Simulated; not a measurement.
# Geometry relaxation, with input and output: MoS$_{2}$ (part 1 of 2)

System: MoS$_{2}$ (P4₂/mnm, 6 atoms in the cell).
Method: DFT, PBEsol, plane waves, PAW, no spin polarisation.

The structure was built on a prototype by a generator.

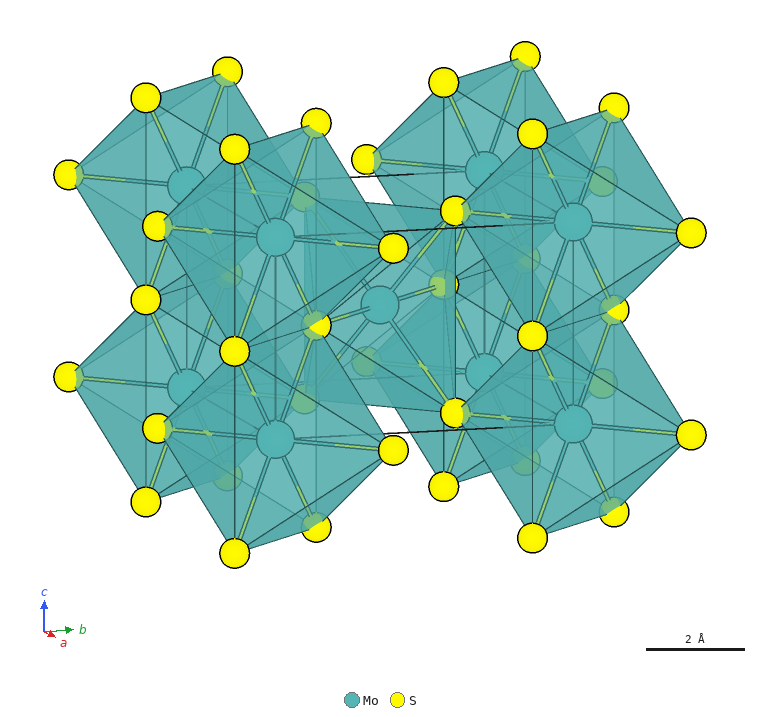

Figure 1. The starting structure (polyhedral view of the cell of the calculation, seen slightly off an axis; polyhedra are completed across the faces of the cell).

Input file:
```yaml
crystal:
  lattice:
    - [6.36288982, 0.0, 0.0]
    - [0.0, 6.36288982, 0.0]
    - [0.0, 0.0, 4.1995072812]
  atoms:
    - { symbol: Mo, position: [0.0, 0.0, 0.0] }
    - { symbol: Mo, position: [0.5, 0.5, 0.5] }
    - { symbol: S, position: [0.305, 0.305, 0.0] }
    - { symbol: S, position: [0.195, 0.805, 0.5] }
    - { symbol: S, position: [0.805, 0.195, 0.5] }
    - { symbol: S, position: [0.695, 0.695, 0.0] }
kpoints:
  mp_grid: { grid: [4, 4, 6] }
hamiltonian:
  xc: pbesol
scf:
  occupations: { method: fermi_dirac, width: 0.03 }
relax:
  f_tol: 0.01
  cell: {}
  max_steps: 120
output:
  write_density: true
  write_potential: true
  elf: true
  volumetric_format: npy
```

Launched with:
```bash
dft run input.yaml --threads 2 --pin off --max-ram 2211MiB --backend cpu --events-out ev --progress --plain --runs-dir out
```

Log:
```
Engine: dft, aarch64-unknown-linux-gnu
Pseudopotentials: kind: paw
Pseudopotential: Mo, paw, valence charge 14, recommended cutoff 420 eV (normal), Mo.paw
Pseudopotential: S, paw, valence charge 6, recommended cutoff 420 eV (normal), S.paw
Functional definition: PBEsol
  exchange = pbesol_x
  correlation = pbesol_c
Crystal: 6 atoms, lattice volume = 170.023 Å³
Basis set: ecut = 420 eV, 3323 PW (Γ), exchange–correlation on 90×90×60 points (8 copies of the dense FFT grid, shifted against one another)
Bands: 32, of which v1, the nominal top of the filled ones, is band 26 counted from 1 (25 counted from 0)
Symmetry: 16 space group operations
Space group: P42/mnm (ITA 136), of the structure as read, at distance tolerance 5.5e-5 Å
k-points: 24 of 96
Non-local potential: Mo, projectors of the file, l = 0: 3, l = 1: 2, l = 2: 2, l = 3: 1
Non-local potential: S, projectors of the file, l = 0: 2, l = 1: 2, l = 2: 2
PAW form: soft (Blöchl's): semilocal exchange-correlation on the pseudo side does not see the compensation charge
PAW frozen core: Mo, regenerated for the run's functional, and the local potential with it (the file was generated under x = pbe(κ = 0.804, μ = 0.2195149727645171), c = pbe(β = 0.06672455060314922))
PAW frozen core: S, regenerated for the run's functional, and the local potential with it (the file was generated under x = pbe(κ = 0.804, μ = 0.2195149727645171), c = pbe(β = 0.06672455060314922))
PAW one-centre angular grid: Mo, 590 points (default); XC on 64 Gauss nodes
PAW one-centre angular grid: S, 110 points (default); XC on 64 Gauss nodes
Initial density: superposition of atomic densities (neutral atoms: chi_scale 0, normalization atom), corrected by the library's trained network
Initial wavefunctions: pseudopotential atomic-orbital guess
Functional: x = pbesol(κ = 0.804, μ = 0.12345679012345678), c = pbesol(β = 0.046)
SCF iter   1: F=—  HF=-13330.830652 eV  |F-HF|=—  |Δ(HF+E_count)|=         —  Δρ=2.07e-2  dr2=3.72e-1  ethr=1.77e-3  ⟨swp⟩=6.5  Hψ=3093  notcnv=0
preconditioner: auto → LDOS  [metal: Δε(μ)=0.015 eV  Ē_g=5.004 eV  σ=0.030 eV  W_gap=0.12  n_scr=38 (ndim 8)  ℏωp=17.1 eV  f_vac=0.051  D(μ)=16.20/eV (n_scr^D=196)  β→1.0]
SCF iter   2: F=—  HF=-13330.910853 eV  |F-HF|=—  |Δ(HF+E_count)|=   8.02e-2  Δρ=2.89e-2  dr2=7.03e-1  ethr=7.15e-4  ⟨swp⟩=2.3  Hψ=1737  notcnv=0
SCF iter   3: F=—  HF=-13330.767191 eV  |F-HF|=—  |Δ(HF+E_count)|=   1.44e-1  Δρ=6.92e-3  dr2=4.19e-2  ethr=7.15e-4  ⟨swp⟩=2.4  Hψ=1238  notcnv=0
SCF iter   4: F=—  HF=-13330.759233 eV  |F-HF|=—  |Δ(HF+E_count)|=   7.96e-3  Δρ=1.28e-3  dr2=1.98e-3  ethr=8.05e-5  ⟨swp⟩=2.7  Hψ=1403  notcnv=0
SCF iter   5: F=—  HF=-13330.758821 eV  |F-HF|=—  |Δ(HF+E_count)|=   4.12e-4  Δρ=4.68e-4  dr2=4.43e-4  ethr=3.82e-6  ⟨swp⟩=2.0  Hψ=990  notcnv=0
SCF iter   6: F=—  HF=-13330.758812 eV  |F-HF|=—  |Δ(HF+E_count)|=   9.86e-6  Δρ=1.75e-4  dr2=3.79e-5  ethr=8.52e-7  ⟨swp⟩=1.1  Hψ=773  notcnv=0
SCF iter   7: F=—  HF=-13330.758866 eV  |F-HF|=—  |Δ(HF+E_count)|=   5.48e-5  Δρ=7.36e-5  dr2=6.94e-6  ethr=7.29e-8  ⟨swp⟩=2.0  Hψ=1184  notcnv=0
SCF iter   8: F=—  HF=-13330.758866 eV  |F-HF|=—  |Δ(HF+E_count)|=   7.82e-7  Δρ=2.79e-5  dr2=1.88e-6  ethr=1.34e-8  ⟨swp⟩=2.2  Hψ=1124  notcnv=0
SCF iter   9: F=—  HF=-13330.758865 eV  |F-HF|=—  |Δ(HF+E_count)|=   1.34e-7  Δρ=1.21e-5  dr2=1.83e-7  ethr=3.61e-9  ⟨swp⟩=1.0  Hψ=768  notcnv=0
SCF iter  10: F=-13330.758865 eV  HF=-13330.758865 eV  |F-HF|=1.93e-10  |Δ(HF+E_count)|=   1.07e-8  Δρ=9.14e-7  dr2=8.12e-10  ethr=1.92e-10  ⟨swp⟩=7.1  Hψ=4396  notcnv=0
SCF 1 converged in 10 iterations: F = -13330.758865 eV  dr2 = 8.12e-10
  greatest PAW one-centre occupation: 0.999 electrons in one spin orbital (limit 2), on the Mo atom at site 1 (counted from 0), in its partial waves of l = 0
relax step   1: F+E_penalty+E_count = -13330.75886542 eV  Δ(F+E_penalty+E_count) = +0.000e0 eV  max|allowed force component| = 3.797e-1 eV/Å  Δτ_max = 0.0000 Å  P = -22.407 GPa  Ω = 170.023 Å³  (10 SCF iters, dr2 threshold 1.00e-7 eV, accepted)
Crystal: 6 atoms, lattice volume = 150.731 Å³
Basis set: ecut = 420 eV, 2945 PW (Γ), exchange–correlation on 90×90×60 points (8 copies of the dense FFT grid, shifted against one another)
Initial density: handed on by an earlier stage of this run
Initial wavefunctions: those handed on with the density
iter 1 solved again at ethr=1.24e-4 eV; its pass at ethr=3.10e-3 eV (dr2=6.43e-2 eV) is discarded
SCF iter   1: F=—  HF=-13333.547337 eV  |F-HF|=—  |Δ(HF+E_count)|=         —  Δρ=6.02e-3  dr2=6.79e-2  ethr=1.24e-4  ⟨swp⟩=1.1  Hψ=4060  notcnv=0
preconditioner: auto → LDOS  [metal: Δε(μ)=0.002 eV  Ē_g=5.618 eV  σ=0.030 eV  W_gap=0.02  n_scr=30 (ndim 8)  ℏωp=18.1 eV  f_vac=0.023  D(μ)=17.78/eV (n_scr^D=264)  β→1.0]
SCF iter   2: F=—  HF=-13333.538022 eV  |F-HF|=—  |Δ(HF+E_count)|=   9.32e-3  Δρ=4.81e-3  dr2=2.89e-2  ethr=1.24e-4  ⟨swp⟩=2.0  Hψ=1344  notcnv=0
SCF iter   3: F=—  HF=-13333.536413 eV  |F-HF|=—  |Δ(HF+E_count)|=   1.61e-3  Δρ=3.26e-3  dr2=1.31e-2  ethr=5.56e-5  ⟨swp⟩=2.0  Hψ=1248  notcnv=0
SCF iter   4: F=—  HF=-13333.534320 eV  |F-HF|=—  |Δ(HF+E_count)|=   2.09e-3  Δρ=1.01e-3  dr2=2.70e-3  ethr=2.52e-5  ⟨swp⟩=1.1  Hψ=770  notcnv=0
SCF iter   5: F=—  HF=-13333.533991 eV  |F-HF|=—  |Δ(HF+E_count)|=   3.29e-4  Δρ=4.40e-4  dr2=4.07e-4  ethr=5.20e-6  ⟨swp⟩=2.2  Hψ=1048  notcnv=0
SCF iter   6: F=—  HF=-13333.533966 eV  |F-HF|=—  |Δ(HF+E_count)|=   2.45e-5  Δρ=1.04e-4  dr2=2.88e-5  ethr=7.83e-7  ⟨swp⟩=1.3  Hψ=785  notcnv=0
SCF iter   7: F=—  HF=-13333.533964 eV  |F-HF|=—  |Δ(HF+E_count)|=   1.71e-6  Δρ=3.38e-5  dr2=2.28e-6  ethr=5.53e-8  ⟨swp⟩=1.8  Hψ=867  notcnv=0
SCF iter   8: F=-13333.533965 eV  HF=-13333.533965 eV  |F-HF|=9.34e-8  |Δ(HF+E_count)|=   1.66e-7  Δρ=1.08e-5  dr2=2.57e-7  ethr=1.15e-9  ⟨swp⟩=8.9  Hψ=5363  notcnv=0
SCF 2 converged in 8 iterations: F = -13333.533965 eV  dr2 = 2.57e-7
relax step   2: F+E_penalty+E_count = -13333.53396456 eV  Δ(F+E_penalty+E_count) = -2.775e0 eV  max|allowed force component| = 2.377e-1 eV/Å  Δτ_max = 0.0188 Å  P = -21.127 GPa  Ω = 150.731 Å³  energy of the carried Pulay correction = +5.957e-4 eV  (8 SCF iters, dr2 threshold 6.00e-7 eV, accepted)
Crystal: 6 atoms, lattice volume = 134.108 Å³
Basis set: ecut = 420 eV, 2613 PW (Γ), exchange–correlation on 90×90×60 points (8 copies of the dense FFT grid, shifted against one another)
iter 1 solved again at ethr=1.00e-4 eV; its pass at ethr=3.10e-3 eV (dr2=5.21e-2 eV) is discarded
SCF iter   1: F=—  HF=-13335.668226 eV  |F-HF|=—  |Δ(HF+E_count)|=         —  Δρ=6.44e-3  dr2=5.25e-2  ethr=1.00e-4  ⟨swp⟩=1.5  Hψ=4622  notcnv=0
preconditioner: auto → Kerker (q_TF=auto, 2.330 Å⁻¹)  [metal: Δε(μ)=0.007 eV  Ē_g=6.166 eV  σ=0.030 eV  W_gap=0.06  n_scr=30 (ndim 8)  ℏωp=19.2 eV  f_vac=0.007  D(μ)=13.28/eV (n_scr^D=180)]
SCF iter   2: F=—  HF=-13335.658728 eV  |F-HF|=—  |Δ(HF+E_count)|=   9.50e-3  Δρ=3.68e-3  dr2=1.90e-2  ethr=1.00e-4  ⟨swp⟩=1.0  Hψ=768  notcnv=0
SCF iter   3: F=—  HF=-13335.653847 eV  |F-HF|=—  |Δ(HF+E_count)|=   4.88e-3  Δρ=7.14e-4  dr2=1.14e-3  ethr=3.66e-5  ⟨swp⟩=2.5  Hψ=1195  notcnv=0
SCF iter   4: F=—  HF=-13335.653977 eV  |F-HF|=—  |Δ(HF+E_count)|=   1.30e-4  Δρ=3.82e-4  dr2=3.02e-4  ethr=2.19e-6  ⟨swp⟩=2.8  Hψ=1238  notcnv=0
SCF iter   5: F=—  HF=-13335.654042 eV  |F-HF|=—  |Δ(HF+E_count)|=   6.46e-5  Δρ=1.36e-4  dr2=2.98e-5  ethr=5.80e-7  ⟨swp⟩=2.3  Hψ=1117  notcnv=0
SCF iter   6: F=—  HF=-13335.654067 eV  |F-HF|=—  |Δ(HF+E_count)|=   2.52e-5  Δρ=6.24e-5  dr2=3.94e-6  ethr=5.73e-8  ⟨swp⟩=2.1  Hψ=1091  notcnv=0
SCF iter   7: F=-13335.654070 eV  HF=-13335.654070 eV  |F-HF|=2.34e-7  |Δ(HF+E_count)|=   2.59e-6  Δρ=1.58e-5  dr2=3.55e-7  ethr=1.15e-9  ⟨swp⟩=8.9  Hψ=5395  notcnv=0
SCF 3 converged in 7 iterations: F = -13335.654070 eV  dr2 = 3.55e-7
relax step   3: F+E_penalty+E_count = -13335.65406987 eV  Δ(F+E_penalty+E_count) = -2.120e0 eV  max|allowed force component| = 1.484e-1 eV/Å  Δτ_max = 0.0089 Å  P = -16.549 GPa  Ω = 134.108 Å³  energy of the carried Pulay correction = +1.170e-3 eV  (7 SCF iters, dr2 threshold 6.00e-7 eV, accepted)
Crystal: 6 atoms, lattice volume = 120.391 Å³
Basis set: ecut = 420 eV, 2343 PW (Γ), exchange–correlation on 90×90×60 points (8 copies of the dense FFT grid, shifted against one another)
iter 1 solved again at ethr=9.33e-5 eV; its pass at ethr=3.10e-3 eV (dr2=4.85e-2 eV) is discarded
SCF iter   1: F=—  HF=-13337.003843 eV  |F-HF|=—  |Δ(HF+E_count)|=         —  Δρ=7.29e-3  dr2=4.83e-2  ethr=9.33e-5  ⟨swp⟩=1.6  Hψ=4591  notcnv=0
preconditioner: auto → Kerker (q_TF=auto, 2.372 Å⁻¹)  [metal: Δε(μ)=0.028 eV  Ē_g=6.729 eV  σ=0.030 eV  W_gap=0.22  n_scr=30 (ndim 8)  ℏωp=20.3 eV  f_vac=0.000  D(μ)=7.47/eV (n_scr^D=70)]
SCF iter   2: F=—  HF=-13336.996059 eV  |F-HF|=—  |Δ(HF+E_count)|=   7.78e-3  Δρ=4.04e-3  dr2=1.62e-2  ethr=9.29e-5  ⟨swp⟩=1.3  Hψ=781  notcnv=0
SCF iter   3: F=—  HF=-13336.992612 eV  |F-HF|=—  |Δ(HF+E_count)|=   3.45e-3  Δρ=7.02e-4  dr2=1.05e-3  ethr=3.12e-5  ⟨swp⟩=2.4  Hψ=1200  notcnv=0
SCF iter   4: F=—  HF=-13336.992677 eV  |F-HF|=—  |Δ(HF+E_count)|=   6.52e-5  Δρ=2.65e-4  dr2=1.72e-4  ethr=2.03e-6  ⟨swp⟩=2.9  Hψ=1250  notcnv=0
SCF iter   5: F=—  HF=-13336.992723 eV  |F-HF|=—  |Δ(HF+E_count)|=   4.62e-5  Δρ=7.35e-5  dr2=1.19e-5  ethr=3.30e-7  ⟨swp⟩=2.4  Hψ=1086  notcnv=0
SCF iter   6: F=-13336.992733 eV  HF=-13336.992733 eV  |F-HF|=4.87e-7  |Δ(HF+E_count)|=   9.84e-6  Δρ=1.81e-5  dr2=5.00e-7  ethr=1.15e-9  ⟨swp⟩=7.6  Hψ=5570  notcnv=0
SCF 4 converged in 6 iterations: F = -13336.992733 eV  dr2 = 5.00e-7
relax step   4: F+E_penalty+E_count = -13336.99273315 eV  Δ(F+E_penalty+E_count) = -1.339e0 eV  max|allowed force component| = 5.099e-1 eV/Å  Δτ_max = 0.0398 Å  P = -9.358 GPa  Ω = 120.391 Å³  energy of the carried Pulay correction = +1.693e-3 eV  (6 SCF iters, dr2 threshold 6.00e-7 eV, accepted)
Crystal: 6 atoms, lattice volume = 110.569 Å³
Basis set: ecut = 420 eV, 2167 PW (Γ), exchange–correlation on 90×90×60 points (8 copies of the dense FFT grid, shifted against one another)
iter 1 solved again at ethr=9.00e-5 eV; its pass at ethr=3.10e-3 eV (dr2=4.68e-2 eV) is discarded
SCF iter   1: F=—  HF=-13337.742212 eV  |F-HF|=—  |Δ(HF+E_count)|=         —  Δρ=7.90e-3  dr2=4.64e-2  ethr=9.00e-5  ⟨swp⟩=1.9  Hψ=4627  notcnv=0
preconditioner: auto → Resta (q_TF=auto, 2.406 Å⁻¹)  ε∞=9.7  [insulator: Δε(μ)=0.113 eV  Ē_g=7.171 eV  σ=0.030 eV  W_gap=0.63  n_scr=22 (ndim 8)  ℏωp=21.2 eV  f_vac=0.000  D(μ)=2.32/eV (n_scr^D=10)  ε∞_Penn≈9.7]
SCF iter   2: F=—  HF=-13337.735828 eV  |F-HF|=—  |Δ(HF+E_count)|=   6.38e-3  Δρ=4.58e-3  dr2=1.58e-2  ethr=8.93e-5  ⟨swp⟩=1.0  Hψ=768  notcnv=0
SCF iter   3: F=—  HF=-13337.733133 eV  |F-HF|=—  |Δ(HF+E_count)|=   2.69e-3  Δρ=4.28e-4  dr2=2.76e-4  ethr=3.04e-5  ⟨swp⟩=2.0  Hψ=1214  notcnv=0
SCF iter   4: F=—  HF=-13337.733202 eV  |F-HF|=—  |Δ(HF+E_count)|=   6.92e-5  Δρ=1.27e-4  dr2=3.38e-5  ethr=5.30e-7  ⟨swp⟩=2.5  Hψ=1330  notcnv=0
SCF iter   5: F=—  HF=-13337.733213 eV  |F-HF|=—  |Δ(HF+E_count)|=   1.13e-5  Δρ=3.72e-5  dr2=2.34e-6  ethr=6.50e-8  ⟨swp⟩=2.3  Hψ=1094  notcnv=0
SCF iter   6: F=-13337.733215 eV  HF=-13337.733215 eV  |F-HF|=7.28e-8  |Δ(HF+E_count)|=   1.80e-6  Δρ=8.44e-6  dr2=9.05e-8  ethr=1.15e-9  ⟨swp⟩=9.0  Hψ=5259  notcnv=0
SCF 5 converged in 6 iterations: F = -13337.733215 eV  dr2 = 9.05e-8
relax step   5: F+E_penalty+E_count = -13337.73321525 eV  Δ(F+E_penalty+E_count) = -7.405e-1 eV  max|allowed force component| = 1.690e-1 eV/Å  Δτ_max = 0.1050 Å  P = -2.280 GPa  Ω = 110.569 Å³  energy of the carried Pulay correction = +2.100e-3 eV  (6 SCF iters, dr2 threshold 6.00e-7 eV, accepted)
Crystal: 6 atoms, lattice volume = 107.201 Å³
Basis set: ecut = 420 eV, 2103 PW (Γ), exchange–correlation on 90×90×60 points (8 copies of the dense FFT grid, shifted against one another)
iter 1 solved again at ethr=7.29e-5 eV; its pass at ethr=3.10e-3 eV (dr2=3.79e-2 eV) is discarded
SCF iter   1: F=—  HF=-13337.944698 eV  |F-HF|=—  |Δ(HF+E_count)|=         —  Δρ=6.36e-3  dr2=3.83e-2  ethr=7.29e-5  ⟨swp⟩=1.5  Hψ=4711  notcnv=0
preconditioner: auto → Resta (q_TF=auto, 2.418 Å⁻¹)  ε∞=9.7  [insulator: Δε(μ)=0.075 eV  Ē_g=7.310 eV  σ=0.030 eV  W_gap=0.53  n_scr=30 (ndim 8)  ℏωp=21.5 eV  f_vac=0.002  D(μ)=2.09/eV (n_scr^D=8)  ε∞_Penn≈9.7]
SCF iter   2: F=—  HF=-13337.938598 eV  |F-HF|=—  |Δ(HF+E_count)|=   6.10e-3  Δρ=3.28e-3  dr2=1.06e-2  ethr=7.29e-5  ⟨swp⟩=1.0  Hψ=768  notcnv=0
SCF iter   3: F=—  HF=-13337.936501 eV  |F-HF|=—  |Δ(HF+E_count)|=   2.10e-3  Δρ=4.08e-4  dr2=2.58e-4  ethr=2.05e-5  ⟨swp⟩=2.8  Hψ=1307  notcnv=0
SCF iter   4: F=—  HF=-13337.936478 eV  |F-HF|=—  |Δ(HF+E_count)|=   2.31e-5  Δρ=1.05e-4  dr2=1.97e-5  ethr=4.96e-7  ⟨swp⟩=2.2  Hψ=1232  notcnv=0
SCF iter   5: F=—  HF=-13337.936482 eV  |F-HF|=—  |Δ(HF+E_count)|=   4.75e-6  Δρ=3.56e-5  dr2=2.13e-6  ethr=3.78e-8  ⟨swp⟩=2.7  Hψ=1237  notcnv=0
SCF iter   6: F=-13337.936484 eV  HF=-13337.936484 eV  |F-HF|=9.05e-8  |Δ(HF+E_count)|=   1.52e-6  Δρ=7.96e-6  dr2=8.42e-8  ethr=1.15e-9  ⟨swp⟩=9.0  Hψ=5236  notcnv=0
SCF 6 converged in 6 iterations: F = -13337.936484 eV  dr2 = 8.42e-8
  greatest PAW one-centre occupation: 0.999 electrons in one spin orbital (limit 2), on the Mo atom at site 0 (counted from 0), in its partial waves of l = 0
relax step   6: F+E_penalty+E_count = -13337.93648395 eV  Δ(F+E_penalty+E_count) = -2.033e-1 eV  max|allowed force component| = 3.463e-4 eV/Å  Δτ_max = 0.0642 Å  P = +0.232 GPa  Ω = 107.201 Å³  energy of the carried Pulay correction = +2.246e-3 eV  (6 SCF iters, dr2 threshold 6.00e-7 eV, accepted)
Crystal: 6 atoms, lattice volume = 107.329 Å³
Basis set: ecut = 420 eV, 2111 PW (Γ), exchange–correlation on 90×90×60 points (8 copies of the dense FFT grid, shifted against one another)
iter 1 solved again at ethr=7.98e-8 eV; its pass at ethr=3.10e-3 eV (dr2=4.15e-5 eV) is discarded
SCF iter   1: F=—  HF=-13337.936756 eV  |F-HF|=—  |Δ(HF+E_count)|=         —  Δρ=2.18e-4  dr2=5.02e-5  ethr=7.98e-8  ⟨swp⟩=3.0  Hψ=4255  notcnv=0
preconditioner: auto → Resta (q_TF=auto, 2.418 Å⁻¹)  ε∞=9.6  [insulator: Δε(μ)=0.084 eV  Ē_g=7.319 eV  σ=0.030 eV  W_gap=0.55  n_scr=30 (ndim 8)  ℏωp=21.5 eV  f_vac=0.003  D(μ)=1.80/eV (n_scr^D=8)  ε∞_Penn≈9.6]
SCF iter   2: F=—  HF=-13337.936748 eV  |F-HF|=—  |Δ(HF+E_count)|=   7.83e-6  Δρ=1.13e-4  dr2=1.46e-5  ethr=7.98e-8  ⟨swp⟩=1.5  Hψ=882  notcnv=0
iter 3 did not close the SCF: its close was put off for the readings that it lacked (scf_convergence_deferred on its scf_iter line)
SCF iter   3: F=-13337.936744 eV  HF=-13337.936744 eV  |F-HF|=9.68e-9  |Δ(HF+E_count)|=   3.91e-6  Δρ=1.38e-5  dr2=1.49e-7  ethr=2.80e-8  ⟨swp⟩=2.2  Hψ=1205  notcnv=0
iter 4 did not close the SCF: its close was put off for the readings that it lacked (scf_convergence_deferred on its scf_iter line)
SCF iter   4: F=-13337.936744 eV  HF=-13337.936744 eV  |F-HF|=5.68e-10  |Δ(HF+E_count)|=   2.11e-8  Δρ=2.78e-6  dr2=1.07e-8  ethr=2.86e-10  ⟨swp⟩=2.2  Hψ=1308  notcnv=0
iter 5 did not close the SCF: its close was put off for the readings that it lacked (scf_convergence_deferred on its scf_iter line)
SCF iter   5: F=-13337.936744 eV  HF=-13337.936744 eV  |F-HF|=8.51e-10  |Δ(HF+E_count)|=   1.91e-9  Δρ=8.88e-7  dr2=1.36e-9  ethr=2.06e-11  ⟨swp⟩=2.5  Hψ=1276  notcnv=0
SCF iter   6: F=-13337.936744 eV  HF=-13337.936744 eV  |F-HF|=1.46e-11  |Δ(HF+E_count)|=   1.02e-9  Δρ=2.47e-7  dr2=1.41e-10  ethr=2.61e-12  ⟨swp⟩=4.9  Hψ=4055  notcnv=0
SCF 7 converged in 6 iterations: F = -13337.936744 eV  dr2 = 1.41e-10
relax step   7: F+E_penalty+E_count = -13337.93674440 eV  Δ(F+E_penalty+E_count) = -2.604e-4 eV  max|allowed force component| = 1.383e-3 eV/Å  Δτ_max = 0.0008 Å  P = +0.011 GPa  Ω = 107.329 Å³  energy of the carried Pulay correction = +2.240e-3 eV  (6 SCF iters, dr2 threshold 2.97e-7 eV, accepted)
Basis set: ecut = 420 eV, 2111 PW (Γ), exchange–correlation on 80×80×48 points (8 copies of the dense FFT grid, shifted against one another)
Initial wavefunctions: pseudopotential atomic-orbital guess (no wavefunctions were taken with the density)
iter 1 solved again at ethr=2.47e-7 eV; its pass at ethr=3.10e-3 eV (dr2=1.29e-4 eV) is discarded
SCF iter   1: F=—  HF=-13337.934177 eV  |F-HF|=—  |Δ(HF+E_count)|=         —  Δρ=2.76e-4  dr2=8.35e-6  ethr=2.47e-7  ⟨swp⟩=3.0  Hψ=5446  notcnv=0
preconditioner: auto → Resta (q_TF=auto, 2.418 Å⁻¹)  ε∞=9.6  [insulator: Δε(μ)=0.084 eV  Ē_g=7.317 eV  σ=0.030 eV  W_gap=0.55  n_scr=30 (ndim 8)  ℏωp=21.5 eV  f_vac=0.002  D(μ)=1.80/eV (n_scr^D=8)  ε∞_Penn≈9.6]
SCF iter   2: F=—  HF=-13337.934099 eV  |F-HF|=—  |Δ(HF+E_count)|=   7.77e-5  Δρ=1.43e-4  dr2=2.17e-6  ethr=1.61e-8  ⟨swp⟩=1.0  Hψ=786  notcnv=0
SCF iter   3: F=—  HF=-13337.934105 eV  |F-HF|=—  |Δ(HF+E_count)|=   6.27e-6  Δρ=4.36e-6  dr2=6.75e-9  ethr=4.17e-9  ⟨swp⟩=3.0  Hψ=1394  notcnv=0
SCF iter   4: F=—  HF=-13337.934105 eV  |F-HF|=—  |Δ(HF+E_count)|=   3.09e-9  Δρ=8.94e-7  dr2=8.36e-10  ethr=1.30e-11  ⟨swp⟩=1.9  Hψ=1122  notcnv=0
iter 5 did not close the SCF: its close was put off for the readings that it lacked (scf_convergence_deferred on its scf_iter line)
SCF iter   5: F=-13337.934105 eV  HF=-13337.934105 eV  |F-HF|=1.82e-12  |Δ(HF+E_count)|=  5.64e-11  Δρ=9.68e-8  dr2=6.01e-12  ethr=1.61e-12  ⟨swp⟩=2.6  Hψ=1080  notcnv=0
SCF iter   6: F=-13337.934105 eV  HF=-13337.934105 eV  |F-HF|=5.46e-12  |Δ(HF+E_count)|=  5.46e-12  Δρ=2.62e-8  dr2=7.58e-13  ethr=1.00e-12  ⟨swp⟩=4.0  Hψ=3288  notcnv=0
SCF 8 converged in 6 iterations: F = -13337.934105 eV  dr2 = 7.58e-13
relax step   8: F+E_penalty+E_count = -13337.93410536 eV  Δ(F+E_penalty+E_count) = +2.639e-3 eV  max|allowed force component| = 1.510e-3 eV/Å  Δτ_max = 0.0000 Å  P = +0.015 GPa  Ω = 107.329 Å³  stress off target by 1.93e-2 GPa  SCF on the basis re-selected at this cell (its energy is not comparable with the rows above)  (6 SCF iters)
```

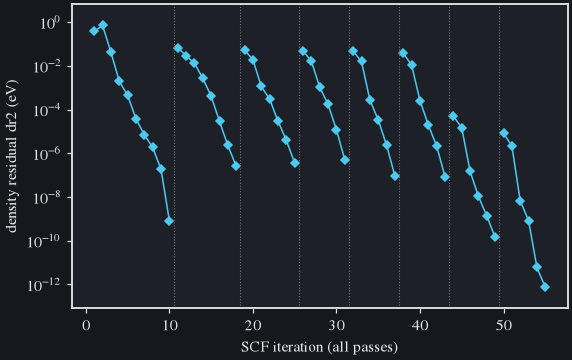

Figure 2. Convergence of the self-consistent field: density residual dr2 against the SCF iteration. The dotted lines part the SCF passes of the relaxation: geometry steps, rejected trials and re-solves on a re-selected basis. The 8 passes take 6 to 10 iterations each, 55 in all.

The PBEsol relaxation behind this (6 atoms in its input) needed 64 s of wall time on 2 threads of Arm Neoverse N1, with a peak memory of 0.47 GiB. The host was shared, and the program was a development build.
